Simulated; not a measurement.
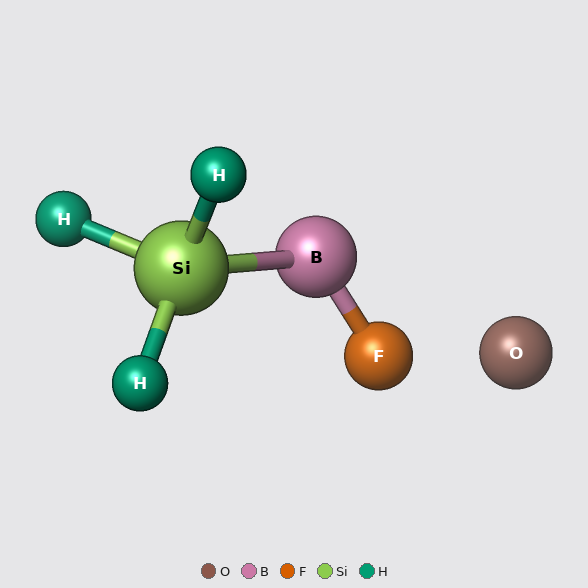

The species has charge −1 and is a spin singlet. The computed structure is the end point of a PBE0-D4/def2-TZVPD optimisation. No frequency run is at hand to confirm it as a minimum. Method: RKS PBE-D4/def2-TZVPPD.

Estimate the dispersion correction.

Answer. −11.9 kJ/mol.

Cost: the PBE-D4/def2-TZVPPD run behind this (7 atoms in its input) needed 9.5 s of wall time on 2 threads of Arm Neoverse V2. The host was shared with other jobs. The program was a development build.
